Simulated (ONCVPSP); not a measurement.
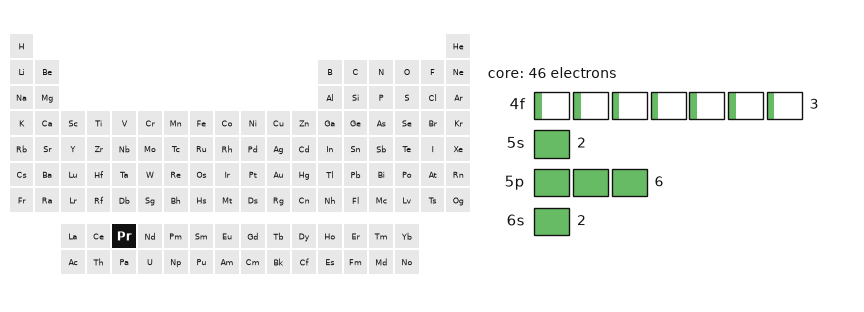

Figure 1. Left, the place of praseodymium in the periodic table; right, the valence shells of the reference configuration: a box for each of the 2l + 1 orbitals, shaded by the share of the shell that is filled, with the electron count at the right.

Pseudopotential generation: Pr (part 1 of 2)

- system: praseodymium (Pr, Z = 59), core [Kr] 4d10, reference valence 4f3 5s2 5p6 6s2, valence charge 13.
- method: ONCV potential, PBE, fully relativistic, made with ONCVPSP 4.0.1

The input:
```
# ATOM AND REFERENCE CONFIGURATION
# atsym  z   nc   nv     iexc    psfile
  Pr 59.00    9    4        4      upf
#
#   n    l    f
    1    0    2.00
    2    0    2.00
    2    1    6.00
    3    0    2.00
    3    1    6.00
    3    2   10.00
    4    0    2.00
    4    1    6.00
    4    2   10.00
    4    3    3.00
    5    0    2.00
    5    1    6.00
    6    0    2.00
#
# PSEUDOPOTENTIAL AND OPTIMIZATION
# lmax
    3
#
#   l,   rc,      ep,       ncon, nbas, qcut
    0    2.25    0.00    4    8    5.00
    1    2.05    0.00    4    9    6.20
    2    2.45    0.33    3    6    4.30
    3    1.80    0.00    4    9    9.70
#
# LOCAL POTENTIAL
# lloc, lpopt,  rc(5),   dvloc0
    4    5    1.25    2.00
#
# VANDERBILT-KLEINMAN-BYLANDER PROJECTORs
# l, nproj, debl
    0    2    1.00
    1    2    3.30
    2    3    2.10
    3    2    1.80
#
# MODEL CORE CHARGE
# icmod, fcfact, rcfact
    3    4.75    1.30
#
# LOG DERIVATIVE ANALYSIS
# epsh1, epsh2, depsh
   -3.00    5.00    0.02
#
# OUTPUT GRID
# rlmax, drl
    6.00    0.01
#
# TEST CONFIGURATIONS
# ncnf
    4
# nvcnf
#   n    l    f
    4
    4    3    3.00
    5    0    2.00
    5    1    6.00
    6    0    1.00
#
    4
    4    3    3.00
    5    0    2.00
    5    1    6.00
    6    0    0.00
#
    4
    4    3    2.00
    5    0    2.00
    5    1    6.00
    6    0    0.00
#
    5
    4    3    3.00
    5    0    2.00
    5    1    6.00
    6    0    1.50
    5    2    0.50
#
```

Command:
```bash
oncvpspr.x < Pr.dat > Pr.out
```

The program's output (extracts):
```
ONCVPSP  (Optimized Norm-Conservinng Vanderbilt PSeudopotential)
relativistic version 4.0.1

#   n    l    f        energy (Ha)
    1    0    2.00    -1.5353802D+03
    2    0    2.00    -2.4689572D+02
    2    1    6.00    -2.1560570D+02    -2.3332807D+02
    3    0    2.00    -5.3266041D+01
    3    1    6.00    -4.3987860D+01    -4.7499143D+01
    3    2   10.00    -3.3175542D+01    -3.3932271D+01
    4    0    2.00    -1.0587972D+01
    4    1    6.00    -7.6747882D+00    -8.4303728D+00
    4    2   10.00    -4.0017438D+00    -4.1343011D+00
    4    3    3.00    -4.0570290D-02    -5.3054025D-02
    5    0    2.00    -1.4322615D+00
    5    1    6.00    -7.5797757D-01    -8.6019592D-01
    6    0    2.00    -1.2722324D-01

Reference configufation results
  iterations    33
  all-electron total energy (Ha)   -9.24261205D+03

Begin loop to  construct optimized pseudo wave functions
and semi-local pseudopoentials for all angular momenta

Calculating optimized projector #   1

 for l=   0

    Fraction of norm inside rc  0.919289
    Optimizing pswf for qcut=   5.00 a_B^-1,  ecut=  12.51 Ha
    Residual kinetic energy error=  1.82D-05 Ha

    Energy error per electron        Cutoff
         Ha          eV             Ha
         0.01000     0.27211        6.98
         0.00100     0.02721        9.36
         0.00010     0.00272       11.22
         0.00001     0.00027       16.89

Calculating optimized projector #   2

 for l=   0

    Fraction of norm inside rc  0.047175
    Optimizing pswf for qcut=   5.00 a_B^-1,  ecut=  12.51 Ha
    Residual kinetic energy error=  1.12D-05 Ha

    Energy error per electron        Cutoff
         Ha          eV             Ha
         0.01000     0.27211        4.70
         0.00100     0.02721        8.35
         0.00010     0.00272       10.65
         0.00001     0.00027       12.98

   Wellstate for l =  1  n =  7 kap= -2
     eigenvalue =   2.5420
     asymptotic potential =   3.0420
     half-point radius =  3.3989

Calculating optimized projector #   1

 for l=   1

    Fraction of norm inside rc  0.704137
    Optimizing pswf for qcut=   6.20 a_B^-1,  ecut=  19.24 Ha
    Residual kinetic energy error=  3.44D-06 Ha

    Energy error per electron        Cutoff
         Ha          eV             Ha
         0.01000     0.27211        8.98
         0.00100     0.02721       13.08
         0.00010     0.00272       15.89
         0.00001     0.00027       18.25

Calculating optimized projector #   2

 for l=   1

    Fraction of norm inside rc  0.138735
    Optimizing pswf for qcut=   6.20 a_B^-1,  ecut=  19.24 Ha
    Residual kinetic energy error=  8.55D-05 Ha

    Energy error per electron        Cutoff
         Ha          eV             Ha
         0.01000     0.27211       11.24
         0.00100     0.02721       15.47
         0.00010     0.00272       19.58
         0.00001     0.00027       51.56

   Wellstate for l =  1  n =  7 kap=  1
     eigenvalue =   2.4398

Calculating optimized projector #   1

 for l=   1

    Fraction of norm inside rc  0.755420
    Optimizing pswf for qcut=   6.20 a_B^-1,  ecut=  19.24 Ha
    Residual kinetic energy error=  4.02D-06 Ha

    Energy error per electron        Cutoff
         Ha          eV             Ha
         0.01000     0.27211        8.50
         0.00100     0.02721       13.04
         0.00010     0.00272       15.93
         0.00001     0.00027       18.49

Calculating optimized projector #   2

 for l=   1

    Fraction of norm inside rc  0.153408
    Optimizing pswf for qcut=   6.20 a_B^-1,  ecut=  19.24 Ha
    Residual kinetic energy error=  9.95D-05 Ha

    Energy error per electron        Cutoff
         Ha          eV             Ha
         0.01000     0.27211       11.03
         0.00100     0.02721       15.50
         0.00010     0.00272       19.94
         0.00001     0.00027       57.01

WARNING wellstate: moderately localized bound state found for n= 5 l=  2
WARNING scattering state with energy  0.05000000
WARNING will be used for the first projector

   Wellstate for l =  2  n =  6 kap= -3
     eigenvalue =   0.0500
     asymptotic potential =   0.5500
     half-point radius = 23.9429

   Wellstate for l =  2  n =  7 kap= -3
     eigenvalue =   2.1500
     asymptotic potential =   2.6500
     half-point radius =  4.2145

   Wellstate for l =  2  n =  8 kap= -3
     eigenvalue =   4.2500
     asymptotic potential =   4.7500
     half-point radius =  4.0114

Calculating optimized projector #   1

 for l=   2

    Fraction of norm inside rc  0.064087
    Optimizing pswf for qcut=   4.30 a_B^-1,  ecut=   9.25 Ha
    Residual kinetic energy error=  8.93D-07 Ha

    Energy error per electron        Cutoff
         Ha          eV             Ha
         0.01000     0.27211        2.92
         0.00100     0.02721        4.91
         0.00010     0.00272        6.54
         0.00001     0.00027        8.06

Calculating optimized projector #   2

 for l=   2

    Fraction of norm inside rc  0.174318
    Optimizing pswf for qcut=   4.30 a_B^-1,  ecut=   9.25 Ha
    Residual kinetic energy error=  2.56D-04 Ha

    Energy error per electron        Cutoff
         Ha          eV             Ha
         0.01000     0.27211        6.13
         0.00100     0.02721        7.87
         0.00010     0.00272       10.68
         0.00001     0.00027       17.92

Calculating optimized projector #   3

 for l=   2

    Fraction of norm inside rc  0.183425
    Optimizing pswf for qcut=   4.30 a_B^-1,  ecut=   9.25 Ha
    Residual kinetic energy error=  6.31D-04 Ha

    Energy error per electron        Cutoff
         Ha          eV             Ha
         0.01000     0.27211        8.16
         0.00100     0.02721        9.69
         0.00010     0.00272       12.23
         0.00001     0.00027       35.92

   Wellstate for l =  2  n =  5 kap=  2
     eigenvalue =   0.3300

   Wellstate for l =  2  n =  7 kap=  2
     eigenvalue =   2.0227

   Wellstate for l =  2  n =  8 kap=  2
     eigenvalue =   4.2404

Calculating optimized projector #   1

 for l=   2

    Fraction of norm inside rc  0.361762
    Optimizing pswf for qcut=   4.30 a_B^-1,  ecut=   9.25 Ha
    Residual kinetic energy error=  6.27D-06 Ha

    Energy error per electron        Cutoff
         Ha          eV             Ha
         0.01000     0.27211        4.37
         0.00100     0.02721        6.18
         0.00010     0.00272        7.68
         0.00001     0.00027        9.28

Calculating optimized projector #   2

 for l=   2

    Fraction of norm inside rc  0.177183
    Optimizing pswf for qcut=   4.30 a_B^-1,  ecut=   9.25 Ha
    Residual kinetic energy error=  3.45D-04 Ha

    Energy error per electron        Cutoff
         Ha          eV             Ha
         0.01000     0.27211        6.26
         0.00100     0.02721        8.19
         0.00010     0.00272       11.90
         0.00001     0.00027       20.77

Calculating optimized projector #   3

 for l=   2

    Fraction of norm inside rc  0.185502
    Optimizing pswf for qcut=   4.30 a_B^-1,  ecut=   9.25 Ha
    Residual kinetic energy error=  5.82D-04 Ha

    Energy error per electron        Cutoff
         Ha          eV             Ha
         0.01000     0.27211        8.24
         0.00100     0.02721        9.55
         0.00010     0.00272       12.25
         0.00001     0.00027       36.48

   Wellstate for l =  3  n =  6 kap= -4
     eigenvalue =   1.7594
     asymptotic potential =   2.2594
     half-point radius =  4.1290

Calculating optimized projector #   1

 for l=   3

    Fraction of norm inside rc  0.834389
    Optimizing pswf for qcut=   9.70 a_B^-1,  ecut=  47.03 Ha
    Residual kinetic energy error=  1.48D-04 Ha

    Energy error per electron        Cutoff
         Ha          eV             Ha
         0.01000     0.27211       33.91
         0.00100     0.02721       39.37
         0.00010     0.00272      113.88

Calculating optimized projector #   2

 for l=   3

    Fraction of norm inside rc  0.128255
    Optimizing pswf for qcut=   9.70 a_B^-1,  ecut=  47.03 Ha
    Residual kinetic energy error=  3.92D-05 Ha

    Energy error per electron        Cutoff
         Ha          eV             Ha
         0.01000     0.27211       34.77
         0.00100     0.02721       40.58
         0.00010     0.00272       45.22
         0.00001     0.00027       77.85

   Wellstate for l =  3  n =  6 kap=  3
     eigenvalue =   1.7469

Calculating optimized projector #   1

 for l=   3

    Fraction of norm inside rc  0.843976
    Optimizing pswf for qcut=   9.70 a_B^-1,  ecut=  47.03 Ha
    Residual kinetic energy error=  9.21D-05 Ha

    Energy error per electron        Cutoff
         Ha          eV             Ha
         0.01000     0.27211       33.84
         0.00100     0.02721       39.06
         0.00010     0.00272       45.36

Calculating optimized projector #   2

 for l=   3

    Fraction of norm inside rc  0.128946
    Optimizing pswf for qcut=   9.70 a_B^-1,  ecut=  47.03 Ha
    Residual kinetic energy error=  3.94D-05 Ha

    Energy error per electron        Cutoff
         Ha          eV             Ha
         0.01000     0.27211       34.79
         0.00100     0.02721       40.59
         0.00010     0.00272       45.25
         0.00001     0.00027       77.99

Construct Vanderbilt / Kleinmman-Bylander projectors

B matrix Hermiticity error, ll=  0  kap= -1
   1   2    8.4905D-05

  Orthonormal projector coefficients  9.1120E+00  1.0505E+00

B matrix Hermiticity error, ll=  1  kap= -2
   1   2   -3.3173D-04

  Orthonormal projector coefficients  8.1154E+00  1.0486E+00

B matrix Hermiticity error, ll=  1  kap=  1
   1   2   -3.5857D-04

  Orthonormal projector coefficients  7.9565E+00  1.0877E+00

B matrix Hermiticity error, ll=  2  kap= -3
   1   2    4.9252D-05
   1   3   -6.3294D-05
   2   3    1.6820D-04

  Orthonormal projector coefficients  5.5924E+00  1.0928E+00  1.0876E-01

B matrix Hermiticity error, ll=  2  kap=  2
   1   2   -1.1522D-04
   1   3    1.3973D-04
   2   3    1.7063D-04

  Orthonormal projector coefficients  5.5872E+00  1.0952E+00  1.0932E-01

B matrix Hermiticity error, ll=  3  kap= -4
   1   2   -2.2677D-04

  Orthonormal projector coefficients -8.1297E+00 -2.9728E+00

B matrix Hermiticity error, ll=  3  kap=  3
   1   2   -2.3030D-04

  Orthonormal projector coefficients -8.1609E+00 -3.0262E+00

 Orthonormal scalar projector coefficients, l =  1
  8.0556E+00  1.0664E+00  1.9423E-03  1.5166E-04

 Orthonormal spin-orbit projector coefficients, l =  1
  3.5279E-01 -2.9340E-01  2.4484E-02 -3.9939E-03

 Orthonormal scalar projector coefficients, l =  2
  5.5897E+00  1.0935E+00  1.0893E-01  7.6057E-04  1.9127E-04  1.0126E-06

 Orthonormal spin-orbit projector coefficients, l =  2
 -5.6188E-02  3.7765E-02  1.8346E-02  4.7952E-03 -3.7592E-03 -4.1411E-05

 Orthonormal scalar projector coefficients, l =  3
 -8.1430E+00 -2.9957E+00 -1.3598E-05 -1.1863E-06

 Orthonormal spin-orbit projector coefficients, l =  3
  1.8008E-02  7.4096E-03 -8.2424E-04 -3.9753E-04

Model core correction analysis
  based on d2Exc/dn_idn_j

d2excae - all-electron derivatives

   -1.493903D-02   -1.118560D-02   -8.771899D-03   -1.919705D-03
   -1.118545D-02   -2.026358D-02   -1.728568D-02   -1.323427D-03
   -8.771794D-03   -1.728571D-02   -1.709440D-02   -2.253602D-03
   -1.919259D-03   -1.323155D-03   -2.252904D-03   -2.348562D-02

d2excps - pseudofunction derivatives with no core correction

   -4.572838D-02   -2.719856D-02   -1.762811D-02   -3.369700D-03
   -2.720065D-02   -2.734572D-02   -2.295213D-02   -1.801738D-03
   -1.762968D-02   -2.295201D-02   -2.337565D-02   -2.733152D-03
   -3.369349D-03   -1.801115D-03   -2.732151D-03   -2.526603D-02

rms 2nd derivative error    1.054721E-02

rmatch, rhocmatch    1.0793    6.2071

Teter function model core charge with specified parameters

d2excps - pseudofunction derivatives with core correction

   -2.835478D-02   -1.900261D-02   -1.395051D-02   -2.639010D-03
   -1.900276D-02   -2.253581D-02   -2.087918D-02   -1.382812D-03
   -1.395038D-02   -2.087903D-02   -2.231221D-02   -2.554988D-03
   -2.638465D-03   -1.382305D-03   -2.553983D-03   -2.522781D-02

rms 2nd derivative error    5.113134E-03

Pseudoatom total energy  -46.995513

Diagnostic tests using Vanderbilt-Kleinman-Bylander pseudopotentials
  relativistic with J = L +/- 1/2 projectors

   l  kap   rcore       rmatch      e in        delta e    norm test   slope test

   0  -1   2.2526916   2.3210882  -1.4322615  -0.0000006   1.0000829   1.0000807
   0  -1   2.2526916   2.3210882  -0.1272232   0.0000015   1.0000222   1.0000150
```

(Continued in part 2.) Outcome of the run: ended with an error.

Timing: the ONCVPSP run behind this lasted 6.8 s of wall time on one thread (processor not recorded).
